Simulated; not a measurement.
CH2AlPSn

```yaml
atoms:
  - { symbol: C, position_ang: [-0.8664, -1.3501, 2.8491] }
  - { symbol: Al, position_ang: [-0.0735, 0.3931, 2.6778] }
  - { symbol: P, position_ang: [-0.3776, -1.6887, 4.4689] }
  - { symbol: Sn, position_ang: [1.9356, -1.0115, 3.6247] }
  - { symbol: H, position_ang: [-0.7976, 1.7855, 2.4460] }
  - { symbol: H, position_ang: [-1.5484, -2.0187, 2.3047] }
```

Geometry: PBE0-D3(BJ)/def2-SVP; core potentials replace the inner electrons of Sn.

The calculation used isolated molecule in a Gaussian basis; Kohn-Sham density functional theory, functional PBE0.

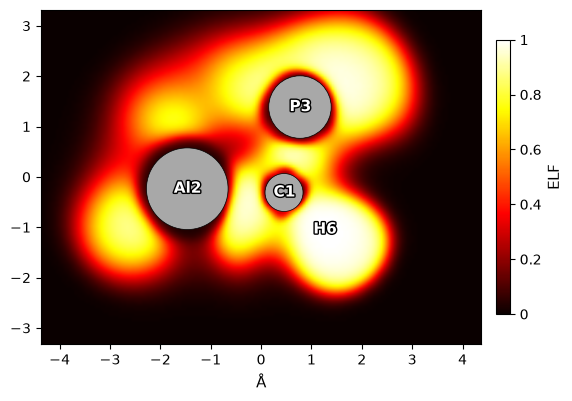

Figure 1. ELF on the plane of atoms C1, Al2 and P3. Grey discs cover the atomic cores.

### Read the bonding off the picture.

The plane passes through C, Al, P and H nuclei. C–P (1.73 Å): the ELF peaks at about 0.90 between the atoms; a covalent bond. C–Al (1.92 Å): the ELF peaks at about 0.95 in the valence shell of C, 0.7 Å from its nucleus, and is about 0.75 at the midpoint. Al–P (2.76 Å): the ELF peaks at about 0.50 in the valence shell of P, 0.9 Å from its nucleus, and is about 0.35 at the midpoint. C–H (1.10 Å): the ELF climbs to about 1 towards the hydrogen, as it does in any bond to H; a covalent bond by its length. The ELF also peaks beside P3, away from the bonds: lone-pair regions.

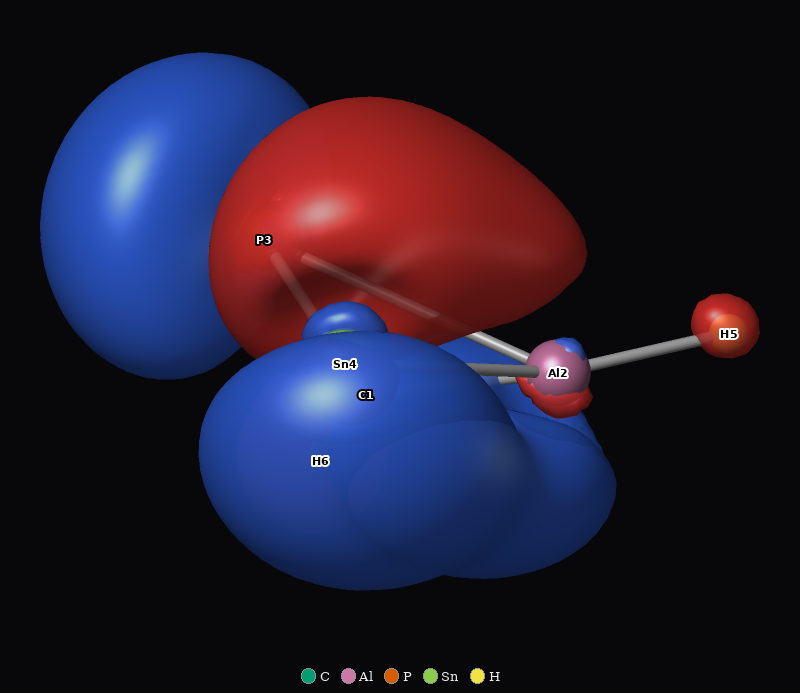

Figure 2. The HOMO−1 at ±0.08 Å⁻³ᐟ² (red and blue are the two phases), seen from one side.

### Describe this orbital and give its energy.

It lies mainly on P3 (about 45 %), Sn4 (about 30 %), Al2 (about 15 %) and C1 (about 10 %). Its energy is −6.16 eV.

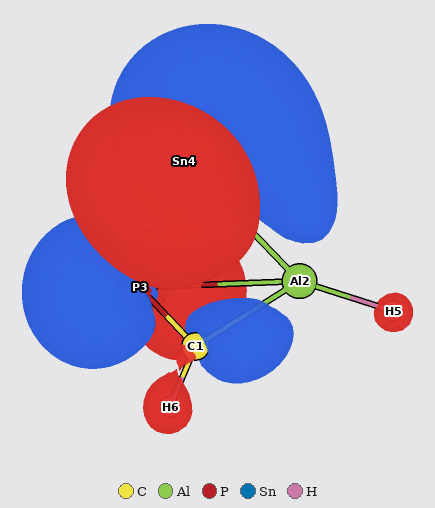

Figure 3. One frontier orbital at ±0.08 Å⁻³ᐟ² (blue and red are the two phases), seen across its widest extent.

### Which orbital is it: HOMO or LUMO?

The LUMO, at −2.52 eV. Its weight (Hirshfeld) is mainly on Sn4 (about 60 %), P3 (about 25 %) and Al2 (about 10 %).

The run behind this (6 atoms in its input) took 11 s of wall time on one thread of Arm Neoverse V2. Launch command: `dft run input.yaml --threads 1 --pin off --max-ram 2610MiB --events-out events.jsonl --progress --plain --runs-dir runs`. The host was shared, and the program was a development build.
